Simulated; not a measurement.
**Simulated STM of Pd(110)-(1x2)-Cl, hollow site**

Wanted: filled- and empty-state images of Pd(110)-(1x2)-Cl, hollow site.

Method: plane-wave DFT, PBE-D3(BJ), built-in PAW, in the first sound run; inputs show where later runs differ.

### Step 1. The starting structure

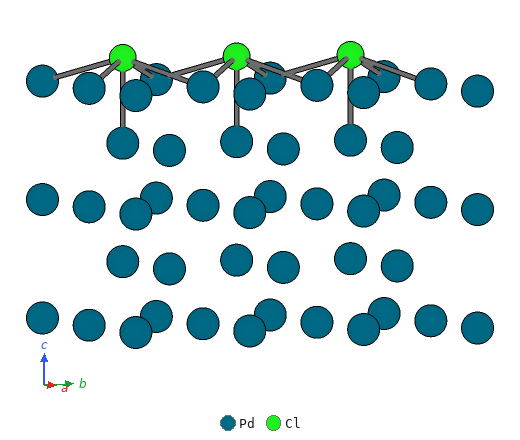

Start, viewed from the side, with the c axis up; palladium blue, chlorine green. 1×3×1 cells are drawn. Bonds to atoms that aren't drawn are left out. Some periodic images of atoms are drawn too.

The cell holds 11 atoms: 10 Pd and 1 Cl. Its edges and angles: a = 7.780 Å, b = 2.751 Å, c = 23.106 Å, α = 90.0°, β = 90.0°, γ = 90.0°. Vacuum lies along c.

### Step 2. Relaxing the slab

The structure is relaxed first, because levels and dipoles at a surface follow the positions of the outer atoms.

File input.yaml:

```yaml
crystal:
  lattice:
    - [7.78, 0.0, 0.0]
    - [0.0, 2.7506453788, 0.0]
    - [0.0, 0.0, 23.106176284]
  atoms:
    - { symbol: Pd, position: [0.0, 0.0, 0.3678670108] }
    - { symbol: Pd, position: [0.5, 0.0, 0.3678670108] }
    - { symbol: Pd, position: [0.25, 0.5, 0.4273888751] }
    - { symbol: Pd, position: [0.75, 0.5, 0.4273888751] }
    - { symbol: Pd, position: [0.0, 0.0, 0.4869107394] }
    - { symbol: Pd, position: [0.5, 0.0, 0.4869107394] }
    - { symbol: Pd, position: [0.25, 0.5, 0.5464326037] }
    - { symbol: Pd, position: [0.75, 0.5, 0.5464326037] }
    - { symbol: Pd, position: [0.0, 0.0, 0.605954468] }
    - { symbol: Pd, position: [0.5, 0.0, 0.605954468] }
    - { symbol: Cl, position: [0.25, 0.5, 0.6321329892] }
kpoints:
  mp_grid: { grid: [4, 10, 1] }
hamiltonian:
  xc: pbe
  dispersion: d3bj
scf:
  occupations: { method: fermi_dirac, width: 0.1 }
  convergence: { dr2_threshold: 1.0e-08 }
efield:
  axis: 3
  dipole_correction: true
  ramp_position: 0.97
  ramp_width: 0.06
relax:
  f_tol: 0.015
  max_steps: 90
  constraints: [{ sites: [0, 1, 2, 3] }]
output:
  write_potential: true
  write_density: true
  volumetric_format: npy
```

On the command line:

```
dft run input.yaml --threads 4 --pin off --max-ram 6144MiB --backend cpu --events-out ev --progress --plain --runs-dir out
```

Numbers of over 12 decimals in the logs are rounded to 6 here.

The program printed:

```text
Engine: dft, x86_64-unknown-linux-gnu
Pseudopotentials: kind: paw
Pseudopotential: Pd, paw, valence charge 18, recommended cutoff 420 eV (normal), Pd.paw
Pseudopotential: Cl, paw, valence charge 7, recommended cutoff 420 eV (normal), Cl.paw
Functional definition: PBE
  parameter kappa = 0.804
  parameter beta = 0.066725
  exchange = pbe_x(kappa = kappa, mu = beta*pi^2/3)
  correlation = pbe_c(beta = beta)
Crystal: 11 atoms, lattice volume = 494.473 Å³
Basis set: ecut = 420 eV, 9687 PW (Γ), exchange–correlation on 108×40×320 points (8 copies of the dense FFT grid, shifted against one another)
Bands: 113, of which v1, the nominal top of the filled ones, is band 94 counted from 1 (93 counted from 0)
Symmetry: 4 space group operations
Space group: Pmm2 (ITA 25), of the structure as read, at distance tolerance 7.9e-5 Å
k-points: 18 of 40
Non-local potential: Pd, projectors of the file, l = 0: 2, l = 1: 2, l = 2: 2, l = 3: 1
Non-local potential: Cl, projectors of the file, l = 0: 2, l = 1: 2, l = 2: 2
PAW form: soft (Blöchl's): semilocal exchange-correlation on the pseudo side does not see the compensation charge
PAW one-centre angular grid: Pd, 590 points (default); XC on 64 Gauss nodes
PAW one-centre angular grid: Cl, 110 points (default); XC on 64 Gauss nodes
Initial density: superposition of atomic densities (neutral atoms: chi_scale 0, normalization atom), corrected by the library's trained network
Initial wavefunctions: pseudopotential atomic-orbital guess
Functional: x = pbe(κ = 0.804, μ = 0.219515), c = pbe(β = 0.066725)
SCF iter   1: F=—  HF=-70808.394971 eV  |F-HF|=—  |Δ(HF+E_count)|=         —  Δρ=9.44e-3  dr2=3.09e0  ethr=1.77e-3  p=0.041 e·Å  D=1.50e-2 V/Å  ΔV_dip=-0.35 eV  dr2_dipole=7.89e-1  V_vac-E_F(+/−)=4.25/4.59 eV  ⟨swp⟩=7.9  Hψ=9221  notcnv=0  defer=76
efield: sawtooth ramp at fractional position 0.9700 (set: `efield.ramp_position`, or a place that a band, a saddle search or an elastic batch's reference lends), width 0.0600; the density the first Hamiltonian is built on has a dipole p = 0.041 e·Å; the dipole correction subtracts the counter field D = 1.50e-2 V/Å, which shifts the + side's vacuum level by -0.35 eV against the − side's; the planar-averaged density in the ramp window peaks in size at 5.5e-6 e/Å³
preconditioner: auto → LDOS  [metal: Δε(μ)=0.005 eV  Ē_g=7.282 eV  σ=0.100 eV  W_gap=0.01  n_scr=78 (ndim 8)  ℏωp=17.3 eV  f_vac=0.625  D(μ)=16.56/eV (n_scr^D=110)  β→1.0]
SCF iter   2: F=—  HF=-70808.342746 eV  |F-HF|=—  |Δ(HF+E_count)|=   5.22e-2  Δρ=4.25e-3  dr2=1.10e-1  ethr=1.65e-3  p=0.018 e·Å  D=6.46e-3 V/Å  ΔV_dip=-0.15 eV  dr2_dipole=1.21e-2  V_vac-E_F(+/−)=4.51/4.66 eV  ⟨swp⟩=2.1  Hψ=2450  notcnv=0  defer=135
SCF iter   3: F=—  HF=-70808.337665 eV  |F-HF|=—  |Δ(HF+E_count)|=   5.08e-3  Δρ=2.22e-3  dr2=7.57e-2  ethr=5.90e-5  p=0.022 e·Å  D=8.23e-3 V/Å  ΔV_dip=-0.19 eV  dr2_dipole=3.73e-3  V_vac-E_F(+/−)=4.45/4.64 eV  ⟨swp⟩=2.2  Hψ=3743  notcnv=0  defer=135
SCF iter   4: F=—  HF=-70808.328969 eV  |F-HF|=—  |Δ(HF+E_count)|=   8.70e-3  Δρ=9.59e-4  dr2=6.23e-3  ethr=4.05e-5  p=0.019 e·Å  D=6.92e-3 V/Å  ΔV_dip=-0.16 eV  dr2_dipole=2.87e-5  V_vac-E_F(+/−)=4.50/4.66 eV  ⟨swp⟩=2.2  Hψ=2847  notcnv=0  defer=135
SCF iter   5: F=—  HF=-70808.328725 eV  |F-HF|=—  |Δ(HF+E_count)|=   2.43e-4  Δρ=3.64e-4  dr2=1.88e-3  ethr=3.33e-6  p=0.019 e·Å  D=6.86e-3 V/Å  ΔV_dip=-0.16 eV  dr2_dipole=1.59e-5  V_vac-E_F(+/−)=4.50/4.66 eV  ⟨swp⟩=2.9  Hψ=3097  notcnv=0  defer=135
SCF iter   6: F=—  HF=-70808.328784 eV  |F-HF|=—  |Δ(HF+E_count)|=   5.89e-5  Δρ=1.56e-4  dr2=2.89e-4  ethr=1.00e-6  p=0.019 e·Å  D=6.90e-3 V/Å  ΔV_dip=-0.16 eV  dr2_dipole=7.19e-6  V_vac-E_F(+/−)=4.50/4.66 eV  ⟨swp⟩=1.3  Hψ=1913  notcnv=0  defer=135
SCF iter   7: F=—  HF=-70808.328775 eV  |F-HF|=—  |Δ(HF+E_count)|=   9.29e-6  Δρ=6.17e-5  dr2=3.64e-5  ethr=1.54e-7  p=0.019 e·Å  D=6.85e-3 V/Å  ΔV_dip=-0.16 eV  dr2_dipole=1.64e-7  V_vac-E_F(+/−)=4.50/4.66 eV  ⟨swp⟩=2.4  Hψ=2626  notcnv=0  defer=135
SCF iter   8: F=—  HF=-70808.328843 eV  |F-HF|=—  |Δ(HF+E_count)|=   6.82e-5  Δρ=2.99e-5  dr2=1.03e-5  ethr=1.95e-8  p=0.019 e·Å  D=6.86e-3 V/Å  ΔV_dip=-0.16 eV  dr2_dipole=2.92e-10  V_vac-E_F(+/−)=4.50/4.66 eV  ⟨swp⟩=1.6  Hψ=1984  notcnv=0  defer=135
SCF iter   9: F=—  HF=-70808.328860 eV  |F-HF|=—  |Δ(HF+E_count)|=   1.63e-5  Δρ=1.33e-5  dr2=1.42e-6  ethr=5.50e-9  p=0.019 e·Å  D=6.88e-3 V/Å  ΔV_dip=-0.16 eV  dr2_dipole=8.92e-9  V_vac-E_F(+/−)=4.50/4.66 eV  ⟨swp⟩=2.0  Hψ=2716  notcnv=0  defer=130
SCF iter  10: F=—  HF=-70808.328860 eV  |F-HF|=—  |Δ(HF+E_count)|=   6.49e-7  Δρ=5.10e-6  dr2=2.24e-7  ethr=7.60e-10  p=0.019 e·Å  D=6.88e-3 V/Å  ΔV_dip=-0.16 eV  dr2_dipole=5.11e-9  V_vac-E_F(+/−)=4.50/4.66 eV  ⟨swp⟩=2.1  Hψ=2775  notcnv=0  defer=130
SCF iter  11: F=—  HF=-70808.328861 eV  |F-HF|=—  |Δ(HF+E_count)|=   7.77e-7  Δρ=1.88e-6  dr2=3.71e-8  ethr=1.20e-10  p=0.019 e·Å  D=6.88e-3 V/Å  ΔV_dip=-0.16 eV  dr2_dipole=1.47e-9  V_vac-E_F(+/−)=4.50/4.66 eV  ⟨swp⟩=2.0  Hψ=2839  notcnv=0  defer=130
SCF iter  12: F=-70808.328861 eV  HF=-70808.328861 eV  |F-HF|=2.58e-8  |Δ(HF+E_count)|=   1.88e-7  Δρ=8.30e-7  dr2=6.97e-9  ethr=5.35e-12  p=0.019 e·Å  D=6.88e-3 V/Å  ΔV_dip=-0.16 eV  dr2_dipole=4.46e-10  V_vac-E_F(+/−)=4.50/4.66 eV  ⟨swp⟩=9.3  Hψ=13381  notcnv=0
SCF 1 converged in 12 iterations: F = -70808.328861 eV  dr2 = 6.97e-9
  greatest PAW one-centre occupation: 0.999 electrons in one spin orbital (limit 2), on the Pd atom at site 6 (counted from 0), in its partial waves of l = 0
relax step   1: F+E_penalty+E_count = -70808.32886130 eV  Δ(F+E_penalty+E_count) = +0.000e0 eV  max|allowed force component| = 6.863e0 eV/Å  Δτ_max = 0.0000 Å  (12 SCF iters, accepted)
Initial density: handed on by an earlier stage of this run
Initial wavefunctions: those handed on with the density
iter 1 solved again at ethr=2.07e-3 eV; its pass at ethr=3.10e-3 eV (dr2=3.86e0 eV) is discarded
SCF iter   1: F=—  HF=-70809.602584 eV  |F-HF|=—  |Δ(HF+E_count)|=         —  Δρ=1.46e-2  dr2=4.20e0  ethr=2.07e-3  p=0.019 e·Å  D=6.88e-3 V/Å  ΔV_dip=-0.16 eV  dr2_dipole=9.17e-1  V_vac-E_F(+/−)=4.55/4.71 eV  ⟨swp⟩=1.0  Hψ=8478  notcnv=0  defer=107
[...]
SCF iter   1: F=—  HF=-70809.680677 eV  |F-HF|=—  |Δ(HF+E_count)|=         —  Δρ=1.36e-3  dr2=7.33e-3  ethr=1.25e-4  p=-0.048 e·Å  D=-1.77e-2 V/Å  ΔV_dip=0.41 eV  dr2_dipole=6.49e-4  V_vac-E_F(+/−)=5.19/4.78 eV  ⟨swp⟩=3.0  Hψ=4007  notcnv=0  defer=135
efield: sawtooth ramp at fractional position 0.9700 (set: `efield.ramp_position`, or a place that a band, a saddle search or an elastic batch's reference lends), width 0.0600; the density the first Hamiltonian is built on has a dipole p = -0.048 e·Å; the dipole correction subtracts the counter field D = -1.77e-2 V/Å, which shifts the + side's vacuum level by +0.41 eV against the − side's; the planar-averaged density in the ramp window peaks in size at 2.2e-6 e/Å³
preconditioner: auto → LDOS  [metal: Δε(μ)=0.012 eV  Ē_g=7.134 eV  σ=0.100 eV  W_gap=0.03  n_scr=78 (ndim 8)  ℏωp=17.3 eV  f_vac=0.613  D(μ)=21.55/eV (n_scr^D=188)  β→1.0]
SCF iter   2: F=—  HF=-70809.679731 eV  |F-HF|=—  |Δ(HF+E_count)|=   9.45e-4  Δρ=7.08e-4  dr2=4.40e-3  ethr=3.92e-6  p=-0.050 e·Å  D=-1.84e-2 V/Å  ΔV_dip=0.42 eV  dr2_dipole=4.81e-4  V_vac-E_F(+/−)=5.21/4.79 eV  ⟨swp⟩=2.7  Hψ=4020  notcnv=0  defer=128
SCF iter   3: F=—  HF=-70809.678933 eV  |F-HF|=—  |Δ(HF+E_count)|=   7.98e-4  Δρ=2.52e-4  dr2=5.33e-4  ethr=2.35e-6  p=-0.050 e·Å  D=-1.83e-2 V/Å  ΔV_dip=0.42 eV  dr2_dipole=6.40e-5  V_vac-E_F(+/−)=5.21/4.79 eV  ⟨swp⟩=2.1  Hψ=3209  notcnv=0  defer=128
SCF iter   4: F=—  HF=-70809.678873 eV  |F-HF|=—  |Δ(HF+E_count)|=   6.05e-5  Δρ=1.13e-4  dr2=2.06e-4  ethr=2.85e-7  p=-0.051 e·Å  D=-1.85e-2 V/Å  ΔV_dip=0.43 eV  dr2_dipole=7.28e-6  V_vac-E_F(+/−)=5.21/4.79 eV  ⟨swp⟩=3.2  Hψ=3699  notcnv=0  defer=128
SCF iter   5: F=—  HF=-70809.678852 eV  |F-HF|=—  |Δ(HF+E_count)|=   2.09e-5  Δρ=5.77e-5  dr2=4.11e-5  ethr=1.10e-7  p=-0.051 e·Å  D=-1.85e-2 V/Å  ΔV_dip=0.43 eV  dr2_dipole=1.14e-6  V_vac-E_F(+/−)=5.21/4.79 eV  ⟨swp⟩=2.1  Hψ=2422  notcnv=0  defer=128
SCF iter   6: F=—  HF=-70809.678889 eV  |F-HF|=—  |Δ(HF+E_count)|=   3.76e-5  Δρ=2.90e-5  dr2=8.69e-6  ethr=2.20e-8  p=-0.051 e·Å  D=-1.85e-2 V/Å  ΔV_dip=0.43 eV  dr2_dipole=2.34e-9  V_vac-E_F(+/−)=5.21/4.79 eV  ⟨swp⟩=2.2  Hψ=2815  notcnv=0  defer=128
SCF iter   7: F=—  HF=-70809.678896 eV  |F-HF|=—  |Δ(HF+E_count)|=   7.02e-6  Δρ=1.64e-5  dr2=2.78e-6  ethr=4.64e-9  p=-0.051 e·Å  D=-1.85e-2 V/Å  ΔV_dip=0.43 eV  dr2_dipole=1.34e-7  V_vac-E_F(+/−)=5.21/4.79 eV  ⟨swp⟩=2.1  Hψ=2540  notcnv=0  defer=128
SCF iter   8: F=—  HF=-70809.678897 eV  |F-HF|=—  |Δ(HF+E_count)|=   6.06e-7  Δρ=6.18e-6  dr2=3.46e-7  ethr=1.49e-9  p=-0.051 e·Å  D=-1.85e-2 V/Å  ΔV_dip=0.43 eV  dr2_dipole=2.80e-8  V_vac-E_F(+/−)=5.21/4.79 eV  ⟨swp⟩=1.9  Hψ=2383  notcnv=0  defer=128
SCF iter   9: F=—  HF=-70809.678897 eV  |F-HF|=—  |Δ(HF+E_count)|=   2.60e-7  Δρ=2.32e-6  dr2=5.70e-8  ethr=1.85e-10  p=-0.051 e·Å  D=-1.85e-2 V/Å  ΔV_dip=0.43 eV  dr2_dipole=3.75e-9  V_vac-E_F(+/−)=5.21/4.79 eV  ⟨swp⟩=2.1  Hψ=2825  notcnv=0  defer=128
SCF iter  10: F=—  HF=-70809.678897 eV  |F-HF|=—  |Δ(HF+E_count)|=   1.07e-7  Δρ=1.13e-6  dr2=1.54e-8  ethr=3.05e-11  p=-0.051 e·Å  D=-1.85e-2 V/Å  ΔV_dip=0.43 eV  dr2_dipole=2.15e-11  V_vac-E_F(+/−)=5.21/4.79 eV  ⟨swp⟩=1.6  Hψ=2216  notcnv=0  defer=128
SCF iter  11: F=-70809.678897 eV  HF=-70809.678897 eV  |F-HF|=1.14e-8  |Δ(HF+E_count)|=   1.21e-8  Δρ=4.62e-7  dr2=2.95e-9  ethr=5.35e-12  p=-0.051 e·Å  D=-1.85e-2 V/Å  ΔV_dip=0.43 eV  dr2_dipole=6.26e-11  V_vac-E_F(+/−)=5.21/4.79 eV  ⟨swp⟩=8.1  Hψ=11845  notcnv=0
SCF 7 converged in 11 iterations: F = -70809.678897 eV  dr2 = 2.95e-9
relax step   7: F+E_penalty+E_count = -70809.67889722 eV  Δ(F+E_penalty+E_count) = -9.136e-4 eV  max|allowed force component| = 7.869e-3 eV/Å  Δτ_max = 0.0277 Å  (11 SCF iters, accepted)
NSCF: frozen V_eff on 18 k-points
the band table was solved once a step of the walk had ended and its energy, with any forces and stress, was formed, with the checks that follow a solve (11305 applications of the Hamiltonian). They found nothing against the state; the energy, forces and stress were not computed again (output.eigenvalues in the input reference)
WARN: The output density's exchange-correlation potential varies sharply where the density is thin. Do not read a vacuum level from v_tot or v_xc, or from such a field of the output density. On a cell that repeats whose density bears no net charge and no dipole along the vacuum's axis use v_es (v_loc + v_h of the components); under efield.dipole_correction with no amplitude use v_es + v_field, which holds any externa [...]
SCF converged after 11 iterations
Free energy (F): -70809.678897 eV
Harris-Foulkes:  -70809.678897 eV  (|F-HF|=1.14e-8)
Internal energy: -70808.991326 eV  (E = F + TS)
E sigma→0 (E₀):  -70809.335112 eV
Entropy (-TS):   -0.687571 eV (-62.506 meV/atom)
Fermi energy:    2.846936 eV
Dipole field:    D = -0.018535 V/Å  (p = -0.050650 e·Å, saw-weighted, corrected)
Work function:   Φ+ = 5.2144 eV   Φ− = 4.7861 eV
Levels:          The Fermi level and band energies are counted from a zero that moves with the ramp; work functions are not
--- Per-component energies (eV) ---
  E_band       = -4401.932767
  E_kinetic    = 5297.949864
  E_local      = -286685.418776  (includes V_loc(G=0)·N_el)
  E_nonlocal   = 2207.422957
  E_hartree    = 140152.668826
  E_xc         = -1787.607668
  E_vxc        = -2229.436825  (∫ρ·V_xc dr)
  E_paw        = -38165.802571  (= ΣΔE_a)
  E_vpaw       = -3297.330097  (= ΣTr[D̂ρ^β])
  E_aug_tail   = 0.002306  (compensation charges beyond the density's cutoff)
  E_efield     = 0.000469  (sawtooth field / dipole correction)
  E_vefield    = -0.456768  (∫n·V_field dr)
  E_ewald      = 108176.644006
  E_disp       = -4.850739  (pairwise vdW)
  E_smearing   = -0.687571  (= −TS)
  E_closure    = 0.000000  (closes the sum)
  Σ components = -70809.678897   (vs F -70809.678897, Δ=0.00e0)
--- Forces (eV/Å), atoms counted from 1 ---
  atom   1  Pd    -0.00035720     0.00000000     0.32189258
  atom   2  Pd     0.00035720     0.00000000     0.32189258
  atom   3  Pd     0.00000000     0.00000000    -0.33846373
  atom   4  Pd     0.00000000     0.00000000    -0.31148897
  atom   5  Pd    -0.00156969     0.00000000    -0.00097065
  atom   6  Pd     0.00156969     0.00000000    -0.00097065
  atom   7  Pd     0.00000000     0.00000000     0.00306120
  atom   8  Pd     0.00000000     0.00000000     0.00225207
  atom   9  Pd    -0.00038333     0.00000000    -0.00253207
  atom  10  Pd     0.00038333     0.00000000    -0.00253207
  atom  11  Cl     0.00000000     0.00000000     0.00786876
  max |Σ_I F_I| component: 9.05e-6 eV/Å
--- Band table (eV; the first three rows and the last of 18) ---
  k-point 0: bands = [... 90 lower, 2.6229, 2.6766, 2.6858, 2.7297, 2.7816, 2.8791, 3.0358, 3.1258, ... 15 higher]
  k-point 1: bands = [... 90 lower, 2.3992, 2.4633, 2.5125, 2.7911, 2.8330, 2.8839, 3.0257, 3.1249, ... 15 higher]
  k-point 2: bands = [... 90 lower, 2.4311, 2.4402, 2.4660, 2.7728, 2.7884, 3.0292, 3.5646, 3.6035, ... 15 higher]
  k-point 17: bands = [... 90 lower, 2.9502, 2.9687, 2.9968, 3.0018, 5.4469, 5.4922, 5.5133, 5.5216, ... 15 higher]
--- Relaxed structure (7 steps of the walk, 6 accepted, 0 SCFs on fresh bases) ---
  F+E_penalty+E_count = -70809.67889722 eV   max|allowed force component| = 7.869e-3 eV/Å
  atoms:
    - { symbol: Pd, position: [0.0, 0.0, 0.367867] }
    - { symbol: Pd, position: [0.5, 0.0, 0.367867] }
    - { symbol: Pd, position: [0.25, 0.5, 0.427389] }
    - { symbol: Pd, position: [0.75, 0.5, 0.427389] }
    - { symbol: Pd, position: [-0.00666276, 0.0, 0.487520] }
    - { symbol: Pd, position: [0.506663, 0.0, 0.487520] }
    - { symbol: Pd, position: [0.25, 0.5, 0.543715] }
    - { symbol: Pd, position: [0.75, 0.5, 0.552741] }
    - { symbol: Pd, position: [-0.000880756, 0.0, 0.608333] }
    - { symbol: Pd, position: [0.500881, 0.0, 0.608333] }
    - { symbol: Cl, position: [0.25, 0.5, 0.659310] }
```

The job ended after 2 min (4 threads of Intel Xeon Platinum 8488C (Sapphire Rapids), shared host; peak memory 1.8 GiB).

This run has no spin polarisation although its electron count is odd.

Step by step:

```
step  energy less that of the first step (eV)  largest force component (eV/Å)
   1                                   0.0000                          6.8626
   2                                  -1.1087                          1.6583
   3                                  -1.3013                          0.5151
   4                                  -1.3386                          0.1148
   5                                  -1.3084                          0.5464
   6                                  -1.3491                          0.0312
   7                                  -1.3500                          0.0079
```

Relaxation step 5 was tried and not accepted.

The run keeps the 4 symmetry operations that it works with, so distortions that break them were not tested.

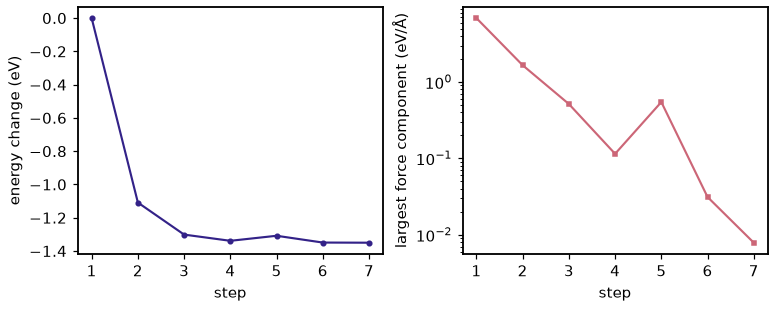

Energy and largest force along the relaxation.

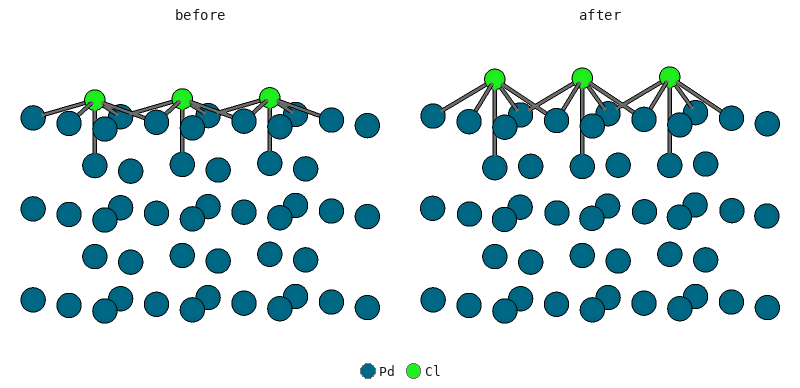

Before and after, at one scale. Bonds to atoms that aren't drawn are left out.

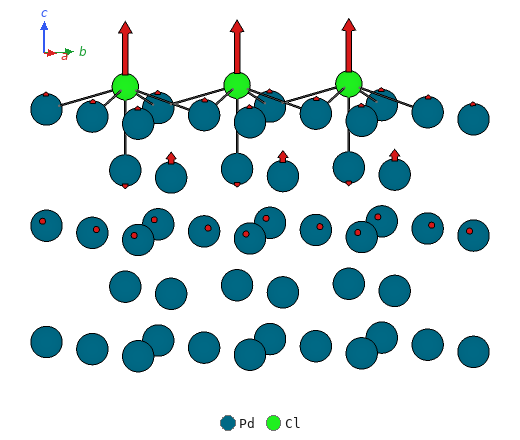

Displacements in the relaxation, exaggerated; the longest in the cell stands for 0.63 Å. Bonds to atoms that aren't drawn are left out. 1×3×1 cells are drawn. Some periodic images of atoms are drawn too.

The atoms that moved most (Å):

```
atom      dx     dy      dz  length
Cl11   0.000  0.000   0.628   0.628
 Pd8   0.000  0.000   0.146   0.146
 Pd7   0.000  0.000  -0.063   0.063
 Pd9  -0.007  0.000   0.055   0.055
Pd10   0.007  0.000   0.055   0.055
 Pd6   0.052  0.000   0.014   0.054
 Pd5  -0.052  0.000   0.014   0.054
```

This step gave:

```yaml
energy_at_zero_smearing: -70809.3351 eV
work_function_upper_face: 5.214 eV
work_function_lower_face: 4.786 eV
dipole_along_the_normal: -0.05065 e·Å
step_between_the_vacuum_levels: 0.4283 eV
```

The relaxation took 7 steps and lowered the energy by 1.4 eV; the largest force on the free atoms ends at 0.0079 eV/Å.

The work function of the upper face is 5.21 eV.

(Part 1 of 3 ends here.)

[Logs are printed without paths, hosts, clocks, repeated set-up lines and the standing remarks that a program may print on its own settings, such as how far it seeks lower states.]

[Hosts, paths, dates, database ids (printed as entryN), source tags and the programs' standing remarks are cut or masked in the printed files.]
